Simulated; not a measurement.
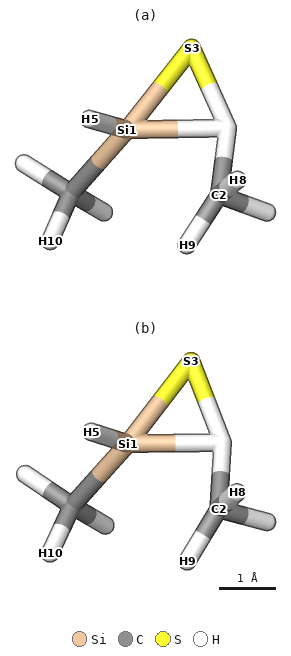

The structure of C2H8SSi before (top) and after (bottom) a constrained relaxation, at one scale.

A stick model, seen at a tilt.

The reaction that was planned forms C2–H4 and breaks Si1–C2, S3–H4 (atoms numbered from 1 in input order).

The calculation used RKS PBE0-D4/def2-SVP.

Input file:
```yaml
crystal:
  periodic: [false, false, false]
  atoms:
    - {symbol: Si, position_ang: [-0.731200, 0.490100, 0.099800]}
    - {symbol: C, position_ang: [1.344800, 0.638200, -0.361100]}
    - {symbol: S, position_ang: [-1.342000, 1.051400, -1.792900]}
    - {symbol: H, position_ang: [0.343400, 0.885800, -1.322700]}
    - {symbol: H, position_ang: [-0.833500, 1.395200, 1.239200]}
    - {symbol: C, position_ang: [-0.964500, -1.300100, 0.675500]}
    - {symbol: H, position_ang: [1.889400, 0.215600, -1.209700]}
    - {symbol: H, position_ang: [1.719200, 1.636500, -0.160300]}
    - {symbol: H, position_ang: [1.645100, 0.005100, 0.469300]}
    - {symbol: H, position_ang: [-0.403100, -1.525300, 1.577900]}
    - {symbol: H, position_ang: [-0.654800, -1.998400, -0.097200]}
    - {symbol: H, position_ang: [-2.012700, -1.494100, 0.882100]}
basis:
  gaussian: {orbitals: def2-SVP}
hamiltonian: {xc: pbe0, dispersion: d4}
relax: {f_tol: 0.04, max_steps: 150, escape_saddle: false, constraints: [{distance: [1, 3]}, {distance: [0, 1]}, {distance: [2, 3]}]}
```

Command:
```bash
dft run in.yaml --threads 4 --pin off --events-out ev --progress --plain --max-ram 9574MiB
```

### Describe what moved and what it gained.

H4 moves most after the best rigid fit: 0.098 Å. Largest moves by element: H 0.098 Å, Si 0.036 Å, C 0.032 Å, S 0.031 Å. Among the contacts that change: Si1–H4 1.826 → 1.718 Å, Si1–H5 1.459 → 1.495 Å, Si1–C6 1.895 → 1.864 Å, C2–H8 1.085 → 1.099 Å. Bond angles that change, for instance: H8–C2–H9 107.4° → 109.5°. The energy falls by 0.105 eV in 3 geometry steps. The largest force component left free by the constraints goes from 1 to 0.029 eV/Å.

Timing: a run of the PBE0-D4/def2-SVP calculation behind this (12 atoms in its input) took 7.5 s of wall time on 4 threads of Intel Xeon Platinum 8488C. The host was shared, so the time is rough. The program was a development build.
